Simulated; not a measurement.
# TaZnSbS2: a trial structure relaxed

The task: take a trial cell of TaZnSbS2 to zero force and stress.

Method: DFT PBE, scalar-relativistic, plane waves, PAW.

## Step 1: Starting point

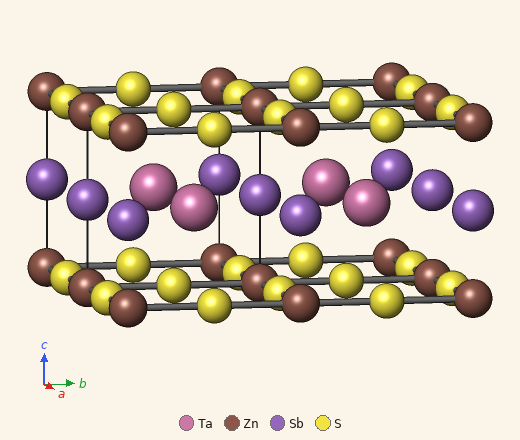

Start, viewed slightly off an axis; tantalum pink, zinc brown, antimony purple, sulfur yellow. 2×2×1 cells are drawn. Atoms on the faces are drawn again on the opposite ones.

Coordinates:

```
Ta Zn Sb S
1.0
     4.90991    0.00000    0.00000
     0.00000    4.90991    0.00000
     0.00000    0.00000    4.90991
Ta Zn Sb S
1 1 1 2
Direct
  0.50000 0.50000 0.50000
  0.00000 0.00000 0.00000
  0.00000 0.00000 0.50000
  0.50000 0.00000 0.00000
  0.00000 0.50000 0.00000
```

The cell is invented: ordered mixture on the anion sites of perovskite (P4/mmm, No. 123). Its size is a rough estimate.

## Step 2: The guess as it stands, on a coarse mesh

input.yaml reads:

```yaml
crystal:
  lattice:
    - [4.90991485, 0.0, 0.0]
    - [0.0, 4.90991485, 0.0]
    - [0.0, 0.0, 4.90991485]
  atoms:
    - { symbol: Ta, position: [0.5, 0.5, 0.5] }
    - { symbol: Zn, position: [0.0, 0.0, 0.0] }
    - { symbol: Sb, position: [0.0, 0.0, 0.5] }
    - { symbol: S, position: [0.5, 0.0, 0.0] }
    - { symbol: S, position: [0.0, 0.5, 0.0] }
basis:
  ecutwfc: 420
kpoints:
  mp_grid: { grid: [4, 4, 4] }
hamiltonian:
  xc: pbe
scf:
  occupations: { method: gaussian, width: 0.1 }
  lower_state_search: "off"
output:
  forces: true
  stress: true
  eigenvalues: true
```

Started as:

```
> dft run input.yaml --threads 1 --pin off --max-ram 2048MiB --backend cpu --events-out ev --progress --plain --runs-dir out
```

Output, cut to the lines that bear on the results:

```text
[...]
SCF converged after 8 iterations
Free energy (F): -21534.461631 eV
[...]
E sigma→0 (E₀):  -21534.441940 eV
Entropy (-TS):   -0.039382 eV (-7.876 meV/atom)
Fermi energy:    8.400166 eV
[...]
--- Forces (eV/Å), atoms counted from 1 ---
  atom   1  Ta     0.00000000    -0.00000000     0.00000000
  atom   2  Zn     0.00000000     0.00000000     0.00000000
  atom   3  Sb     0.00000000     0.00000000     0.00000000
  atom   4  S      0.00000000     0.00000000     0.00000000
  atom   5  S      0.00000000     0.00000000     0.00000000
[...]
--- Stress (GPa, compression-positive) ---
       -8.988664       0.000000       0.000000
        0.000000      -8.988664       0.000000
        0.000000       0.000000      -0.675385
  P = ⅓ Tr σ = -6.2176 GPa (-62.176 kbar)
--- Band table (eV; the first three rows and the last of 18) ---
[...]
```

It took 3.9 s on 1 thread of Intel Xeon Platinum 8375C at 2.90GHz (Ice Lake), shared host; peak memory 0.46 GiB.

The probe gives pressure -6.2 GPa, largest force 0.00 eV/Å, gap on this mesh none (metal). A cheap, loose relaxation comes first.

## Step 3: Spin check on a coarse mesh

Edit input.yaml of step 2 so:

```diff
@@ -6,3 +6,3 @@
   atoms:
-    - { symbol: Ta, position: [0.5, 0.5, 0.5] }
+    - { symbol: Ta, position: [0.5, 0.5, 0.5], spin: 1.0 }
     - { symbol: Zn, position: [0.0, 0.0, 0.0] }
@@ -24 +24,4 @@
   eigenvalues: true
+  populations: true
+magnetization:
+  spin_polarized: true
```

Started as:

```
> dft run input.yaml --threads 1 --pin off --max-ram 2048MiB --backend cpu --events-out ev --progress --plain --runs-dir out
```

Output, cut to the lines that bear on the results:

```text
[...]
SCF converged after 15 iterations
Magnetization: 1.7465 μB (26.8732 up, 25.1268 down)
Absolute magnetization: 2.6845 μB (∫|ρ↑−ρ↓|, with the PAW one-centre terms)
Spin contamination: 0.2224 ħ² per cell (⟨S²⟩ above its minimum at these occupations)
[...]
        0.000000      -8.113435       0.000000
        0.000000       0.000000       0.721048
  P = ⅓ Tr σ = -5.1686 GPa (-51.686 kbar)
--- Band table (eV; the first three rows and the last of 36) ---
[...]
--- Löwdin populations: 5 sites ---
  site symbol       q [e]    m [muB]
     0     Ta     12.3274     2.2292
     1     Zn     10.7094     0.0346
     2     Sb     15.2961    -0.1976
     3      S      6.6462    -0.1822
     4      S      6.6462    -0.1822
  spilling = 0.007206 (of n_electrons = 52.000000)
```

Run time: 11 s. Hardware: 1 thread of Intel Xeon Platinum 8375C at 2.90GHz (Ice Lake), shared host; peak memory 0.51 GiB.

By site:

```
atom  moment in the atom's sphere (μB)  Löwdin electrons
 Ta1                              1.77             12.33
 Zn2                              0.03             10.71
 Sb3                             -0.05             15.30
  S4                             -0.12              6.65
  S5                             -0.12              6.65
```

The Löwdin counts miss 0.37 of the 52 electrons, which the atomic orbitals do not span, so they are no charges.

The same cell is solved with trial moments on Ta. The largest site moment that stays is 1.77 μB and the cell's total 1.75 μB. The workflow keeps spin only above 0.25 μB on a site, so spin is kept from here on.

## Step 4: Coarse relaxation

Edit input.yaml of step 3 so:

```diff
@@ -27 +27,6 @@
   spin_polarized: true
+relax:
+  adjacent_minimum: "off"
+  f_tol: 0.04
+  max_steps: 70
+  cell: { stress_tol: 0.4 }
```

Started as:

```
> dft run input.yaml --threads 1 --pin off --max-ram 2048MiB --backend cpu --events-out ev --progress --plain --runs-dir out
```

Output:

```text
Warning: RAYON_NUM_THREADS=1 ignored (pool sized by the plan → 1); use --threads N
Engine: dft, x86_64-unknown-linux-gnu
Pseudopotentials: kind: paw
Pseudopotential: Ta, paw, valence charge 13, recommended cutoff 420 eV (normal), Ta.paw
Pseudopotential: Zn, paw, valence charge 12, recommended cutoff 420 eV (normal), Zn.paw
Pseudopotential: Sb, paw, valence charge 15, recommended cutoff 420 eV (normal), Sb.paw
Pseudopotential: S, paw, valence charge 6, recommended cutoff 420 eV (normal), S.paw
Functional definition: PBE
  parameter kappa = 0.804
  parameter beta = 0.06672455060314922
  exchange = pbe_x(kappa = kappa, mu = beta*pi^2/3)
  correlation = pbe_c(beta = beta)
Crystal: 5 atoms, lattice volume = 118.365 Å³
Basis set: ecut = 420 eV, 2325 PW (Γ), exchange–correlation on 72×72×72 points (8 copies of the dense FFT grid, shifted against one another)
Bands: 32, of which v1, the nominal top of the filled ones, is band 26 counted from 1 (25 counted from 0)
Symmetry: 16 space group operations
Space group: P4/mmm (ITA 123), of the structure as read, at distance tolerance 4.9e-5 Å
Magnetic group: BNS 123.339 (UNI 999), of the structure as read, at distance tolerance 4.9e-5 Å
k-points: 18 of 64
Non-local potential: Ta, projectors of the file, l = 0: 3, l = 1: 2, l = 2: 2, l = 3: 1
Non-local potential: Zn, projectors of the file, l = 0: 2, l = 1: 2, l = 2: 3, l = 3: 1
Non-local potential: Sb, projectors of the file, l = 0: 2, l = 1: 2, l = 2: 2, l = 3: 2
Non-local potential: S, projectors of the file, l = 0: 2, l = 1: 2, l = 2: 2
PAW form: soft (Blöchl's): semilocal exchange-correlation on the pseudo side does not see the compensation charge
PAW one-centre angular grid: Ta, 590 points (default); XC on 64 Gauss nodes
PAW one-centre angular grid: Zn, 590 points (default); XC on 64 Gauss nodes
PAW one-centre angular grid: Sb, 590 points (default); XC on 64 Gauss nodes
PAW one-centre angular grid: S, 110 points (default); XC on 64 Gauss nodes
Initial density: superposition of atomic densities (chi_scale 0.1, normalization cell, long waves kept (reshape's long-wave potential 0.01 eV rms))
Starting moments: Σ|m| = 1 μB on 1 of 5 sites
Initial wavefunctions: pseudopotential atomic-orbital guess
Functional: x = pbe(κ = 0.804, μ = 0.2195149727645171), c = pbe(β = 0.06672455060314922)
iter 1 solved again at ethr=2.11e-3 eV; its pass at ethr=3.10e-3 eV (dr2=1.10e0 eV) is discarded
SCF iter   1: F=—  HF=-21534.563961 eV  |F-HF|=—  |Δ(HF+E_count)|=         —  Δρ=1.84e-2 (↑1.37e-2 ↓1.84e-2)  dr2=1.08e0  dr2_m=9.94e-2  M=0.956 μB ∫|m|=1.215 μB  β_m=1.00  ethr=2.11e-3  ⟨swp⟩=1.0  Hψ=6626  notcnv=0
preconditioner: auto → Kerker (q_TF=auto, 2.379 Å⁻¹)  [metal: Δε(μ)=0.006 eV  Ē_g=6.419 eV  σ=0.100 eV  W_gap=0.03  n_scr=26 (ndim 8)  ℏωp=19.9 eV  f_vac=0.000  D(μ)=7.92/eV (n_scr^D=80)]
spin=Collinear: Kerker preconditioning applied to the charge; magnetization (m = ρ↑ − ρ↓) channel mixes plain (no charge-response kernel on spin).
SCF iter   2: F=—  HF=-21534.563625 eV  |F-HF|=—  |Δ(HF+E_count)|=   3.36e-4  Δρ=8.39e-3 (↑8.39e-3 ↓8.27e-3)  dr2=2.52e-1  dr2_m=7.28e-3  M=1.109 μB ∫|m|=1.496 μB  β_m=1.00  ethr=2.08e-3  ⟨swp⟩=1.9  Hψ=1325  notcnv=0
SCF iter   3: F=—  HF=-21534.578407 eV  |F-HF|=—  |Δ(HF+E_count)|=   1.48e-2  Δρ=7.74e-3 (↑7.74e-3 ↓6.46e-3)  dr2=1.35e-1  dr2_m=1.62e-2  M=1.370 μB ∫|m|=1.890 μB  β_m=1.00  ethr=4.84e-4  ⟨swp⟩=1.0  Hψ=1217  notcnv=0
SCF iter   4: F=—  HF=-21534.605859 eV  |F-HF|=—  |Δ(HF+E_count)|=   2.75e-2  Δρ=3.16e-3 (↑3.16e-3 ↓3.10e-3)  dr2=1.49e-2  dr2_m=6.59e-3  M=1.536 μB ∫|m|=2.159 μB  β_m=1.00  ethr=2.59e-4  ⟨swp⟩=2.4  Hψ=2004  notcnv=0
SCF iter   5: F=—  HF=-21534.625812 eV  |F-HF|=—  |Δ(HF+E_count)|=   2.00e-2  Δρ=2.86e-3 (↑2.86e-3 ↓1.88e-3)  dr2=6.76e-3  dr2_m=4.69e-3  M=1.656 μB ∫|m|=2.388 μB  β_m=1.00  ethr=2.86e-5  ⟨swp⟩=2.0  Hψ=1899  notcnv=0  defer=2
SCF iter   6: F=—  HF=-21534.634605 eV  |F-HF|=—  |Δ(HF+E_count)|=   8.79e-3  Δρ=2.26e-3 (↑2.26e-3 ↓8.31e-4)  dr2=1.07e-2  dr2_m=2.09e-3  M=1.715 μB ∫|m|=2.545 μB  β_m=1.00  ethr=1.30e-5  ⟨swp⟩=2.0  Hψ=2117  notcnv=0  defer=3
SCF iter   7: F=—  HF=-21534.637496 eV  |F-HF|=—  |Δ(HF+E_count)|=   2.89e-3  Δρ=5.79e-4 (↑4.96e-4 ↓5.79e-4)  dr2=5.75e-4  dr2_m=1.85e-4  M=1.726 μB ∫|m|=2.594 μB  β_m=1.00  ethr=1.30e-5  ⟨swp⟩=2.0  Hψ=1783  notcnv=0  defer=5
SCF iter   8: F=—  HF=-21534.638949 eV  |F-HF|=—  |Δ(HF+E_count)|=   1.45e-3  Δρ=6.31e-4 (↑6.31e-4 ↓5.65e-4)  dr2=5.01e-3  dr2_m=2.50e-5  M=1.729 μB ∫|m|=2.608 μB  β_m=0.30  ethr=1.11e-6  ⟨swp⟩=2.0  Hψ=1890  notcnv=0  defer=5
Mixer restart at iter 8: flushing history
spin-set hold released at iteration 8 (site moments contracting): the magnetisation degrees of freedom join the quasi-Newton model from the next iteration; the mixer history was flushed
SCF iter   9: F=—  HF=-21534.638787 eV  |F-HF|=—  |Δ(HF+E_count)|=   1.62e-4  Δρ=4.12e-4 (↑4.12e-4 ↓3.20e-4)  dr2=1.03e-4  dr2_m=1.28e-4  M=1.739 μB ∫|m|=2.638 μB  β_m=0.34  ethr=1.11e-6  ⟨swp⟩=2.0  Hψ=1393  notcnv=0  defer=6
SCF iter  10: F=—  HF=-21534.638993 eV  |F-HF|=—  |Δ(HF+E_count)|=   2.06e-4  Δρ=3.68e-4 (↑3.68e-4 ↓2.59e-4)  dr2=8.21e-5  dr2_m=9.70e-5  M=1.741 μB ∫|m|=2.646 μB  β_m=0.32  ethr=1.97e-7  ⟨swp⟩=1.8  Hψ=1420  notcnv=0  defer=6
SCF iter  11: F=—  HF=-21534.639184 eV  |F-HF|=—  |Δ(HF+E_count)|=   1.92e-4  Δρ=2.35e-4 (↑2.35e-4 ↓1.77e-4)  dr2=2.92e-5  dr2_m=4.19e-5  M=1.743 μB ∫|m|=2.657 μB  β_m=0.53  ethr=1.58e-7  ⟨swp⟩=2.1  Hψ=1800  notcnv=0  defer=16
SCF iter  12: F=—  HF=-21534.639346 eV  |F-HF|=—  |Δ(HF+E_count)|=   1.61e-4  Δρ=1.01e-4 (↑1.01e-4 ↓6.44e-5)  dr2=1.17e-5  dr2_m=6.10e-6  M=1.746 μB ∫|m|=2.674 μB  β_m=0.67  ethr=5.61e-8  ⟨swp⟩=2.0  Hψ=2089  notcnv=0  defer=16
SCF iter  13: F=—  HF=-21534.639358 eV  |F-HF|=—  |Δ(HF+E_count)|=   1.29e-5  Δρ=1.64e-5 (↑1.39e-5 ↓1.64e-5)  dr2=5.93e-7  dr2_m=1.69e-7  M=1.746 μB ∫|m|=2.681 μB  β_m=0.84  ethr=2.25e-8  ⟨swp⟩=2.0  Hψ=1899  notcnv=0  defer=17
SCF iter  14: F=—  HF=-21534.639359 eV  |F-HF|=—  |Δ(HF+E_count)|=   5.63e-7  Δρ=7.07e-6 (↑7.07e-6 ↓5.96e-6)  dr2=2.00e-7  dr2_m=1.27e-8  M=1.746 μB ∫|m|=2.683 μB  β_m=0.92  ethr=1.14e-9  ⟨swp⟩=2.1  Hψ=2023  notcnv=0  defer=17
SCF iter  15: F=-21534.639359 eV  HF=-21534.639359 eV  |F-HF|=4.84e-10  |Δ(HF+E_count)|=   2.95e-9  Δρ=1.76e-6 (↑1.76e-6 ↓1.19e-6)  dr2=1.26e-8  dr2_m=8.40e-10  M=1.746 μB ∫|m|=2.683 μB  ethr=1.92e-10  ⟨swp⟩=6.6  Hψ=4171  notcnv=0
SCF 1 converged in 15 iterations: F = -21534.639359 eV  dr2 = 1.26e-8
relax step   1: F+E_penalty+E_count = -21534.63935894 eV  Δ(F+E_penalty+E_count) = +0.000e0 eV  max|allowed force component| = 3.944e-30 eV/Å  Δτ_max = 0.0000 Å  P = -5.169 GPa  Ω = 118.365 Å³  (15 SCF iters, dr2 threshold 1.00e-7 eV, accepted)
[... 23 lines left out ...]
relax step   2: F+E_penalty+E_count = -21535.04813800 eV  Δ(F+E_penalty+E_count) = -4.088e-1 eV  max|allowed force component| = 1.517e-29 eV/Å  Δτ_max = 0.0000 Å  P = -1.318 GPa  Ω = 109.033 Å³  energy of the carried Pulay correction = +2.414e-3 eV  (12 SCF iters, dr2 threshold 5.00e-7 eV, accepted)
[... 21 lines left out ...]
relax step   3: F+E_penalty+E_count = -21535.16635994 eV  Δ(F+E_penalty+E_count) = -1.182e-1 eV  max|allowed force component| = 3.909e-29 eV/Å  Δτ_max = 0.0000 Å  P = +3.009 GPa  Ω = 103.078 Å³  energy of the carried Pulay correction = +4.042e-3 eV  (13 SCF iters, dr2 threshold 5.00e-7 eV, accepted)
[... 18 lines left out ...]
relax step   4: F+E_penalty+E_count = -21535.20623018 eV  Δ(F+E_penalty+E_count) = -3.987e-2 eV  max|allowed force component| = 2.524e-30 eV/Å  Δτ_max = 0.0000 Å  P = -0.283 GPa  Ω = 107.639 Å³  energy of the carried Pulay correction = +2.767e-3 eV  (11 SCF iters, dr2 threshold 5.00e-7 eV, accepted)
[... 12 lines left out ...]
relax step   5: F+E_penalty+E_count = -21535.20425891 eV  Δ(F+E_penalty+E_count) = +1.971e-3 eV  max|allowed force component| = 7.297e-30 eV/Å  Δτ_max = 0.0000 Å  P = -0.291 GPa  Ω = 107.639 Å³  stress off target by 3.45e-1 GPa  SCF on the basis re-selected at this cell (its energy is not comparable with the rows above)  (6 SCF iters)
basis re-selected at this cell: Δ(F+E_penalty+E_count) = +1.971e-3 eV, ΔP = -0.008 GPa vs the last step (what re-selecting the basis moved, of the pressure what is left beyond the Pulay correction that the steps carried, after the strain that the cell walked since its last selection, with what the two solves' SCF thresholds leave and, on support functions, any second-order correction that the steps lacked; it is no measure of the basis error at this ecutwfc). The dense FFT grid was sized anew with the basis: this SCF ran on 32×32×36 points, the steps before it on 36×36×36, so part of this shift can come from that change (see relax.cell in the input reference). This SCF's stress stands 3.45e-1 GPa from its target on what of the cell is left free (relax.cell.stress_tol is 4.00e-1 GPa) and its largest allowed force component is 7.30e-30 eV/Å (relax.f_tol is 4.00e-2 eV/Å): within both
SCF converged after 6 iterations
Magnetization: 1.2987 μB (26.6493 up, 25.3507 down)
Absolute magnetization: 2.1039 μB (∫|ρ↑−ρ↓|, with the PAW one-centre terms)
Spin contamination: 0.1894 ħ² per cell (⟨S²⟩ above its minimum at these occupations)
Per-site moments (μB) at R_I (Å): [(1.2987954398547652, 1.3245409348562418), (0.0060543673845008614, 0.9365918769960176), (-0.05352277319860252, 1.0765891220379917), (-0.10543185243224108, 0.9365918769960176), (-0.10543185243224129, 0.9365918769960176)]
Free energy (F): -21535.204259 eV
Harris-Foulkes:  -21535.204259 eV  (|F-HF|=1.88e-8)
Internal energy: -21535.175312 eV  (E = F + TS)
E sigma→0 (E₀):  -21535.189785 eV
Entropy (-TS):   -0.028947 eV (-5.789 meV/atom)
Fermi energy:    9.776093 eV
--- Per-component energies (eV) ---
  E_band       = -328.778522
  E_kinetic    = 910.449182
  E_local      = -4586.033159  (includes V_loc(G=0)·N_el)
  E_nonlocal   = 1044.804495
  E_hartree    = 1915.532817
  E_xc         = -684.673107
  E_vxc        = -522.434838  (∫ρ·V_xc dr)
  E_paw        = -15995.859599  (= ΣΔE_a)
  E_vpaw       = -1006.628287  (= ΣTr[D̂ρ^β])
  E_aug_tail   = -0.000194  (compensation charges beyond the density's cutoff)
  E_ewald      = -4139.395747
  E_smearing   = -0.028947  (= −TS)
  E_closure    = 0.000000  (closes the sum)
  Σ components = -21535.204259   (vs F -21535.204259, Δ=0.00e0)
--- Forces (eV/Å), atoms counted from 1 ---
  atom   1  Ta    -0.00000000    -0.00000000     0.00000000
  atom   2  Zn    -0.00000000     0.00000000     0.00000000
  atom   3  Sb     0.00000000     0.00000000     0.00000000
  atom   4  S     -0.00000000     0.00000000     0.00000000
  atom   5  S     -0.00000000     0.00000000     0.00000000
  max |Σ_I F_I| component: 1.08e-29 eV/Å
--- Stress (GPa, compression-positive) ---
       -0.344988       0.000000       0.000000
        0.000000      -0.344988       0.000000
        0.000000       0.000000      -0.183536
  P = ⅓ Tr σ = -0.2912 GPa (-2.912 kbar)
--- Band table (eV; the first three rows and the last of 36) ---
  k-point 0 ↑: bands = ["-59.9314", "-26.5386", "-26.3343", "-26.3343", "-19.1126", "-19.0448", "-19.0448", "-18.9739", "-18.9628", "-4.3919", "-2.3254", "0.0796", "2.2207", "2.2207", "2.2993", "2.9332", "2.9888", "4.5115", "4.6089", "4.6089", "8.1144", "8.1638", "8.6833", "8.9255", "8.9255", "9.2826", "9.3011", "9.3011", "9.5510", "9.8198", "9.8198", "10.5739"]
[... 3 lines left out ...]
--- Relaxed structure (4 steps of the walk, 4 accepted, 1 SCFs on fresh bases) ---
  F+E_penalty+E_count = -21535.20425891 eV   max|allowed force component| = 7.297e-30 eV/Å   (the final SCF, on the basis selected at the relaxed cell)
  cell:  # Å, volume = 107.6388 Å³
    - [4.541051524829176, -3.0814879110195774e-33, 0.0]
    - [-3.0814879110195774e-33, 4.541051524829176, 0.0]
    - [0.0, 0.0, 5.219826046244808]
  atoms:
    - { symbol: Ta, position: [0.5, 0.5, 0.4999999999999999] }
    - { symbol: Zn, position: [1.9073313164652812e-34, 2.696740935876362e-36, 0.0] }
    - { symbol: Sb, position: [-2.6158387078000713e-34, -1.5996576915084785e-35, 0.4999999999999999] }
    - { symbol: S, position: [0.5, 5.454771438477142e-36, 0.0] }
    - { symbol: S, position: [1.8460417497408181e-34, 0.5, 0.0] }
--- Löwdin populations: 5 sites ---
  site symbol       q [e]    m [muB]
     0     Ta     12.3715     1.7439
     1     Zn     10.6621     0.0165
     2     Sb     15.3088    -0.1519
     3      S      6.6296    -0.1725
     4      S      6.6296    -0.1725
  spilling = 0.007661 (of n_electrons = 52.000000)
```

Wall time 54 s (1 thread of Intel Xeon Platinum 8375C at 2.90GHz (Ice Lake), shared host); peak memory 0.54 GiB.

Relaxation path:

```csv
step,energy from step 1 (eV/cell),largest force component (eV/Å),pressure (GPa),volume (Å³)
1,0.0000,0.0000,-5.17,118.36
2,-0.4088,0.0000,-1.32,109.03
3,-0.5270,0.0000,3.01,103.08
4,-0.5669,0.0000,-0.28,107.64
5,-0.5649,0.0000,-0.29,107.64
```

Step 1 is the start. Step 5 repeats the geometry before it on a plane-wave basis chosen anew for that cell, so its energy need not be comparable with the rows above.

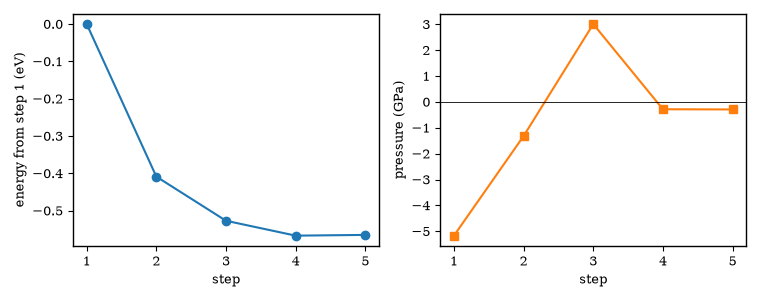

Energy and pressure along the relaxation.

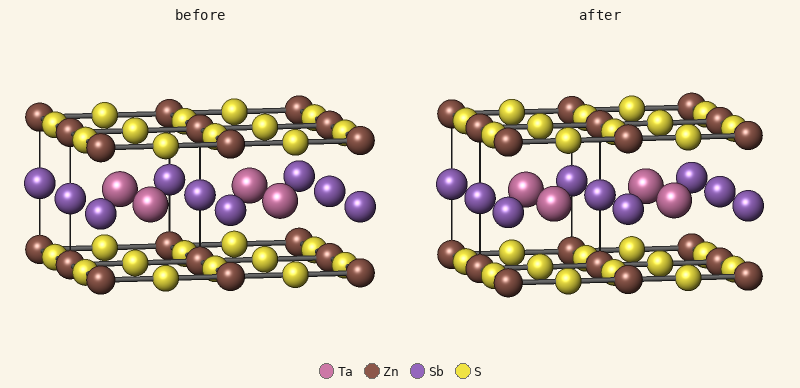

Before and after, at one scale.

|  | before | after | change |
| --- | --- | --- | --- |
| a (Å) | 4.910 | 4.541 | -7.5 % |
| b (Å) | 4.910 | 4.541 | -7.5 % |
| c (Å) | 4.910 | 5.220 | +6.3 % |
| volume (Å³/atom) | 23.67 | 21.53 | -9.1 % |
| shortest distance (Å) | 2.455 | 2.271 | -7.5 % |
| space group (0.01 Å) | P4/mmm | P4/mmm | same |

The run keeps the 16 symmetry operations of the start, so it could not have lowered the symmetry.

By site:

```
atom  moment in the atom's sphere (μB)  Löwdin electrons
 Ta1                              1.30             12.37
 Zn2                              0.01             10.66
 Sb3                             -0.05             15.31
  S4                             -0.11              6.63
  S5                             -0.11              6.63
```

The Löwdin counts miss 0.40 of the 52 electrons, which the atomic orbitals do not span, so they are no charges.

[end of part 1 of 3]
